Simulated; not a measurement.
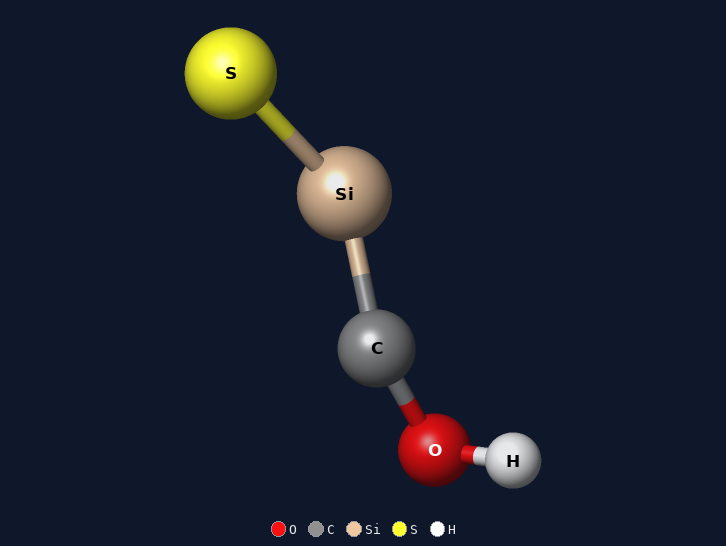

State: charge −1, singlet. The geometry was computed by an optimisation with PBE0-D4/def2-TZVPD. No frequency run is at hand to confirm it as a minimum. Level of theory: RHF-CCSD(T), frozen core/def2-TZVPPD.

What does the calculation give?

The species is CHOSSi(-) (`O[C-]=[Si]=S`).
- T1 diagnostic: 0.034

The CCSD(T)/def2-TZVPPD run behind this (5 atoms in its input) took 67 s on 2 threads of Arm Neoverse V2. The host was shared with other jobs. The program was a development build.
